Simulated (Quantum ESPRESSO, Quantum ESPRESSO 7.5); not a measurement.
# Ta(110), 5 layers against a metal electrode, stepped through the charge of the slab

Wanted: a table for Ta(110), 5 layers against a metal electrode against the charge of the slab, and what can be fitted to it.

Main program and level: Quantum ESPRESSO 7.5; plane-wave DFT, PBE, GBRV ultrasoft pseudopotentials.

**1. Starting point**

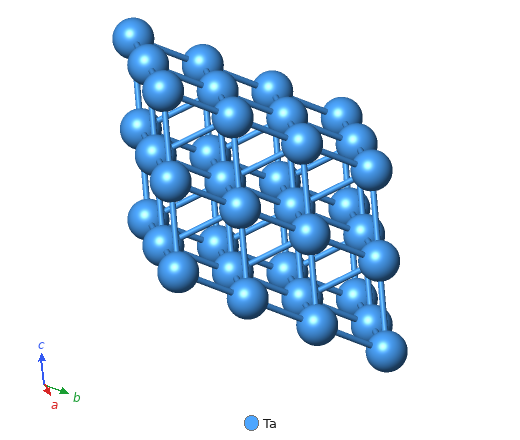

Start, viewed from the side, with the c axis up; tantalum blue. 2×3×2 cells are drawn. Some periodic images of atoms are drawn too.

Set-up: The slab is relaxed neutral, then held. ESM with bc3: vacuum below and a metal electrode about 6 Å above the top atoms. Cold smearing of 0.02 Ry. Charges are set per cell from the starting area. The slabs take the lattice constants of the bulk relaxed by the same program.

Members 2, 3, 4.5, 6, 7 and 8 took the same steps and show in the table alone.

**2. Variable-cell relaxation of the reference**

The bulk crystal is relaxed in cell and atoms; the members are built on its lattice constants.

Contents of ref.vc.in:

```
&control
  prefix = 'ref.vc'
  outdir = './out'
  pseudo_dir = './pseudo'
  nstep = 40
  forc_conv_thr = 0.0003
  calculation = 'vc-relax'
/
&system
  ibrav = 0
  nat = 1
  ntyp = 1
  ecutwfc = 50
  ecutrho = 250
  occupations = 'smearing'
  smearing = 'mv'
  degauss = 0.02
/
&electrons
  conv_thr = 1e-09
  mixing_beta = 0.4
  electron_maxstep = 120
/
&ions
/
&cell
  press_conv_thr = 0.3
/
ATOMIC_SPECIES
  Ta  180.9479  ta_pbe_v1.uspp.F.UPF
CELL_PARAMETERS angstrom
  -1.65500000000000 1.65500000000000 1.65500000000000
  1.65500000000000 -1.65500000000000 1.65500000000000
  1.65500000000000 1.65500000000000 -1.65500000000000
ATOMIC_POSITIONS crystal
  Ta  0.000000000000 0.000000000000 0.000000000000
K_POINTS automatic
  17 17 17 0 0 0
```

Run with:

```sh
$ OMP_NUM_THREADS=1 mpirun -n 4 pw.x -nk 4 -in ref.vc.in > ref.vc.out
```

The log of the run:

```text
Program PWSCF v.7.5 starts
[citation notice left out]

     Parallel version (MPI & OpenMP), running on       4 processor cores
     Number of MPI processes:                 4
     Threads/MPI process:                     1

     MPI processes distributed on     1 nodes
[...]
Current dimensions of program PWSCF are:
     Max number of different atomic species (ntypx) = 10
     Max number of k-points (npk) =  40000
     Max angular momentum in pseudopotentials (lmaxx) =  4
     Message from routine setup:
     using ibrav=0 with symmetry is DISCOURAGED, use correct ibrav instead

     K-points division:     npool     =       4
     Subspace diagonalization in iterative solution of the eigenvalue problem:
     a serial algorithm will be used

     G-vector sticks info
     --------------------
     sticks:   dense  smooth     PW     G-vecs:    dense   smooth      PW
     Sum         553     449    151                 8151     5895    1157

     Using Slab Decomposition

     bravais-lattice index     =            0
     lattice parameter (alat)  =       5.4170  a.u.
     unit-cell volume          =     122.3631 (a.u.)^3
     number of atoms/cell      =            1
     number of atomic types    =            1
     number of electrons       =        13.00
     number of Kohn-Sham states=           11
     kinetic-energy cutoff     =      50.0000  Ry
     charge density cutoff     =     250.0000  Ry
     scf convergence threshold =      1.0E-09
     mixing beta               =       0.4000
     number of iterations used =            8  plain     mixing
     energy convergence thresh.=      1.0E-04
     force convergence thresh. =      3.0E-04
     press convergence thresh. =      3.0E-01
     Exchange-correlation= SLA  PW   PBE  PBE
                           (   1   4   3   4   0   0   0)
     nstep                     =           40

     celldm(1)=   5.416983  celldm(2)=   0.000000  celldm(3)=   0.000000
     celldm(4)=   0.000000  celldm(5)=   0.000000  celldm(6)=   0.000000

     crystal axes: (cart. coord. in units of alat)
               a(1) = (  -0.577350   0.577350   0.577350 )
               a(2) = (   0.577350  -0.577350   0.577350 )
               a(3) = (   0.577350   0.577350  -0.577350 )

     reciprocal axes: (cart. coord. in units 2 pi/alat)
               b(1) = ( -0.000000  0.866025  0.866025 )
               b(2) = (  0.866025 -0.000000  0.866025 )
               b(3) = (  0.866025  0.866025  0.000000 )

     PseudoPot. # 1 for Ta read from file:
     ./pseudo/ta_pbe_v1.uspp.F.UPF
     Pseudo is Ultrasoft + core correction, Zval = 13.0
     Generated by new atomic code, or converted to UPF format
     Using radial grid of  921 points,  7 beta functions with:
                l(1) =   0
                l(2) =   0
                l(3) =   1
                l(4) =   1
                l(5) =   2
                l(6) =   2
                l(7) =   3
     Q(r) pseudized with  6 coefficients,  rinner =    1.300   1.300   1.300
                                                       1.300   1.300   1.300
                                                       1.300

     atomic species   valence    mass     pseudopotential
     Ta               13.00   180.94790     Ta( 1.00)

     48 Sym. Ops., with inversion, found

   Cartesian axes

     site n.     atom                  positions (alat units)
         1        Ta     tau(   1) = (   0.0000000   0.0000000   0.0000000  )

     number of k points=   165  Marzari-Vanderbilt smearing, width (Ry)=  0.0200

     Number of k-points >= 100: set verbosity='high' to print them.

     Dense  grid:     8151 G-vectors     FFT dimensions: (  27,  27,  27)

     Smooth grid:     5895 G-vectors     FFT dimensions: (  25,  25,  25)

     Estimated max dynamical RAM per process >      26.85 MB

     Estimated total dynamical RAM >     101.41 MB

     Initial potential from superposition of free atoms

     starting charge      12.9989, renormalised to      13.0000

     negative rho (up, down):  9.626E-02 0.000E+00
     Starting wfcs are   13 randomized atomic wfcs

     total cpu time spent up to now is        0.7 secs

     per-process dynamical memory:    19.8 Mb

     Self-consistent Calculation

     iteration #  1     ecut=    50.00 Ry     beta= 0.40
     Davidson diagonalization with overlap
     ethr =  1.00E-02,  avg # of iterations =  2.9

     Threshold (ethr) on eigenvalues was too large:
     Diagonalizing with lowered threshold

     Davidson diagonalization with overlap
     ethr =  1.69E-04,  avg # of iterations =  2.2

     negative rho (up, down):  9.850E-02 0.000E+00

     total cpu time spent up to now is        1.7 secs

     total energy              =    -141.88144447 Ry
     estimated scf accuracy    <       0.02422228 Ry

     iteration #  2     ecut=    50.00 Ry     beta= 0.40
[...]
negative rho (up, down):  1.010E-01 0.000E+00

[...]
total energy              =    -141.88127051 Ry
     estimated scf accuracy    <       0.00416303 Ry

     iteration #  3     ecut=    50.00 Ry     beta= 0.40
[...]
negative rho (up, down):  1.025E-01 0.000E+00

[...]
total energy              =    -141.88190320 Ry
     estimated scf accuracy    <       0.00019562 Ry

     iteration #  4     ecut=    50.00 Ry     beta= 0.40
[...]
negative rho (up, down):  1.024E-01 0.000E+00

[...]
total energy              =    -141.88191322 Ry
     estimated scf accuracy    <       0.00001978 Ry

     iteration #  5     ecut=    50.00 Ry     beta= 0.40
[...]
negative rho (up, down):  1.024E-01 0.000E+00

[...]
total energy              =    -141.88191540 Ry
     estimated scf accuracy    <       0.00000067 Ry

     iteration #  6     ecut=    50.00 Ry     beta= 0.40
[...]
negative rho (up, down):  1.024E-01 0.000E+00

[...]
total energy              =    -141.88191561 Ry
     estimated scf accuracy    <          5.9E-09 Ry

     iteration #  7     ecut=    50.00 Ry     beta= 0.40
[...]
negative rho (up, down):  1.024E-01 0.000E+00

[...]
total energy              =    -141.88191560 Ry
     estimated scf accuracy    <          8.2E-09 Ry

     iteration #  8     ecut=    50.00 Ry     beta= 0.40
[...]
negative rho (up, down):  1.024E-01 0.000E+00

[...]
the Fermi energy is    18.3476 ev

!    total energy              =    -141.88194644 Ry
     estimated scf accuracy    <          1.6E-13 Ry
     smearing contrib. (-TS)   =       0.00066156 Ry
     internal energy E=F+TS    =    -141.88260800 Ry

     The total energy is F=E-TS. E is the sum of the following terms:
     one-electron contribution =     -15.77813373 Ry
     hartree contribution      =      14.27880689 Ry
     xc contribution           =     -42.25455700 Ry
     ewald contribution        =     -98.12872416 Ry

     convergence has been achieved in   4 iterations

     negative rho (up, down):  1.023E-01 0.000E+00

     Forces acting on atoms (cartesian axes, Ry/au):

     atom    1 type  1   force =     0.00000000    0.00000000    0.00000000

     Total force =     0.000000     Total SCF correction =     0.000000

     Computing stress (Cartesian axis) and pressure

     negative rho (up, down):  1.023E-01 0.000E+00
          total   stress  (Ry/bohr**3)                   (kbar)     P=       -0.00
  -0.00000001   0.00000000  -0.00000000           -0.00        0.00       -0.00
   0.00000000  -0.00000001   0.00000000            0.00       -0.00        0.00
  -0.00000000   0.00000000  -0.00000001           -0.00        0.00       -0.00

     Energy error            =      4.9E-08 Ry
     Gradient error          =      0.0E+00 Ry/Bohr
     Cell gradient error     =      1.4E-03 kbar

     bfgs converged in   3 scf cycles and   2 bfgs steps
     (criteria: energy <  1.0E-04 Ry, force <  3.0E-04 Ry/Bohr, cell <  3.0E-01 kbar)

     End of BFGS Geometry Optimization

     Final enthalpy           =    -141.8819464446 Ry

     File ./out/ref.vc.bfgs deleted, as requested
Begin final coordinates
     new unit-cell volume =    123.10379 a.u.^3 (    18.24210 Ang^3 )
     density =     16.47130 g/cm^3

CELL_PARAMETERS (angstrom)
  -1.658332474   1.658332474   1.658332474
   1.658332474  -1.658332474   1.658332474
   1.658332474   1.658332474  -1.658332474

ATOMIC_POSITIONS (crystal)
Ta               0.0000000000        0.0000000000        0.0000000000
End final coordinates

[...]
Final scf calculation at the relaxed structure.
     The G-vectors are recalculated for the final unit cell
     Results may differ from those at the preceding step.

     G-vector sticks info
     --------------------
     sticks:   dense  smooth     PW     G-vecs:    dense   smooth      PW
     Sum         553     449    151                 8247     5895    1157

     Using Slab Decomposition

     bravais-lattice index     =            0
     lattice parameter (alat)  =       5.4170  a.u.
     unit-cell volume          =     123.1038 (a.u.)^3
     number of atoms/cell      =            1
     number of atomic types    =            1
     number of electrons       =        13.00
     number of Kohn-Sham states=           11
     kinetic-energy cutoff     =      50.0000  Ry
     charge density cutoff     =     250.0000  Ry
     scf convergence threshold =      1.0E-11
     mixing beta               =       0.4000
     number of iterations used =            8  plain     mixing
     press convergence thresh. =      3.0E-01
     Exchange-correlation= SLA  PW   PBE  PBE
                           (   1   4   3   4   0   0   0)

     celldm(1)=   5.416983  celldm(2)=   0.000000  celldm(3)=   0.000000
     celldm(4)=   0.000000  celldm(5)=   0.000000  celldm(6)=   0.000000

     crystal axes: (cart. coord. in units of alat)
               a(1) = (  -0.578513   0.578513   0.578513 )
               a(2) = (   0.578513  -0.578513   0.578513 )
               a(3) = (   0.578513   0.578513  -0.578513 )

     reciprocal axes: (cart. coord. in units 2 pi/alat)
               b(1) = (  0.000000  0.864285  0.864285 )
               b(2) = (  0.864285  0.000000  0.864285 )
               b(3) = (  0.864285  0.864285  0.000000 )

     PseudoPot. # 1 for Ta read from file:
     ./pseudo/ta_pbe_v1.uspp.F.UPF
     Pseudo is Ultrasoft + core correction, Zval = 13.0
     Generated by new atomic code, or converted to UPF format
     Using radial grid of  921 points,  7 beta functions with:
                l(1) =   0
                l(2) =   0
                l(3) =   1
                l(4) =   1
                l(5) =   2
                l(6) =   2
                l(7) =   3
     Q(r) pseudized with  6 coefficients,  rinner =    1.300   1.300   1.300
                                                       1.300   1.300   1.300
                                                       1.300

     atomic species   valence    mass     pseudopotential
     Ta               13.00   180.94790     Ta( 1.00)

     48 Sym. Ops., with inversion, found

   Cartesian axes

     site n.     atom                  positions (alat units)
         1        Ta     tau(   1) = (   0.0000000   0.0000000   0.0000000  )

     number of k points=   165  Marzari-Vanderbilt smearing, width (Ry)=  0.0200

     Number of k-points >= 100: set verbosity='high' to print them.

     Dense  grid:     8247 G-vectors     FFT dimensions: (  27,  27,  27)

     Smooth grid:     5895 G-vectors     FFT dimensions: (  25,  25,  25)

     Estimated max dynamical RAM per process >      27.12 MB

     Estimated total dynamical RAM >     102.43 MB

     Initial potential from superposition of free atoms

     starting charge      12.9989, renormalised to      13.0000

     negative rho (up, down):  9.615E-02 0.000E+00
     Starting wfcs are   13 randomized atomic wfcs

     total cpu time spent up to now is       10.7 secs

     per-process dynamical memory:    33.2 Mb

     Self-consistent Calculation

     iteration #  1     ecut=    50.00 Ry     beta= 0.40
     Davidson diagonalization with overlap
     c_bands:  1 eigenvalues not converged
     ethr =  1.00E-06,  avg # of iterations =  9.8

     negative rho (up, down):  9.840E-02 0.000E+00

     total cpu time spent up to now is       11.8 secs

     total energy              =    -141.88126553 Ry
     estimated scf accuracy    <       0.02508164 Ry

[...]
iteration # 11     ecut=    50.00 Ry     beta= 0.40
[...]
negative rho (up, down):  1.023E-01 0.000E+00

[...]
End of self-consistent calculation

     Number of k-points >= 100: set verbosity='high' to print the bands.

     the Fermi energy is    18.3476 ev

!    total energy              =    -141.88196251 Ry
     estimated scf accuracy    <          3.6E-14 Ry
     smearing contrib. (-TS)   =       0.00066156 Ry
     internal energy E=F+TS    =    -141.88262407 Ry

     The total energy is F=E-TS. E is the sum of the following terms:
     one-electron contribution =     -15.77818889 Ry
     hartree contribution      =      14.27884510 Ry
     xc contribution           =     -42.25455611 Ry
     ewald contribution        =     -98.12872416 Ry

     convergence has been achieved in  11 iterations

     negative rho (up, down):  1.023E-01 0.000E+00

     Forces acting on atoms (cartesian axes, Ry/au):

     atom    1 type  1   force =     0.00000000    0.00000000    0.00000000

     Total force =     0.000000     Total SCF correction =     0.000000

     Computing stress (Cartesian axis) and pressure

     negative rho (up, down):  1.023E-01 0.000E+00
          total   stress  (Ry/bohr**3)                   (kbar)     P=        0.19
   0.00000126  -0.00000000  -0.00000000            0.19       -0.00       -0.00
  -0.00000000   0.00000126  -0.00000000           -0.00        0.19       -0.00
  -0.00000000  -0.00000000   0.00000126           -0.00       -0.00        0.19

[...]
=------------------------------------------------------------------------------=
   JOB DONE.
=------------------------------------------------------------------------------=
```

Wall time 17 s (4 MPI ranks of Arm Neoverse V1, shared host); peak memory 0.26 GiB.

Step by step:

```csv
step,energy less that of the first step (eV),largest force (eV/Å),volume (Å³)
1,0.0000,0.0000,18.13
2,-0.0004,0.0000,18.25
3,-0.0004,0.0000,18.24
4,-0.0006,0.0000,18.24
```

```csv
"conventional cell, symmetrised",before,after,change
a (Å),3.310,3.317,+0.2 %
b (Å),3.310,3.317,+0.2 %
c (Å),3.310,3.317,+0.2 %
volume (Å³/atom),18.13,18.24,+0.6 %
```

The relaxed structure:

```
CELL_PARAMETERS angstrom
-1.65833 1.65833 1.65833
1.65833 -1.65833 1.65833
1.65833 1.65833 -1.65833
ATOMIC_POSITIONS crystal
Ta 0.00000 0.00000 0.00000
```

 The last row is no step: it is a fresh SCF in the final cell with a new plane-wave basis, -0 meV from the row before.

This step gave:

```
free energy  : -1930.4024 eV
Fermi energy : 18.35 eV
```

(Continued in part 2 of 4.)

[Logs are printed without paths, hosts, clocks, repeated set-up lines and the standing remarks that a program may print on its own settings, such as how far it seeks lower states.]

[Hosts, paths, dates, database ids (printed as entryN), source tags and the programs' standing remarks are cut or masked in the printed files.]

[Maps of the electrostatic potential energy from the unnamed code leave out the sawtooth potential of an applied field or a dipole correction, so their vacuum need not be flat; planar profiles and work functions include it.]
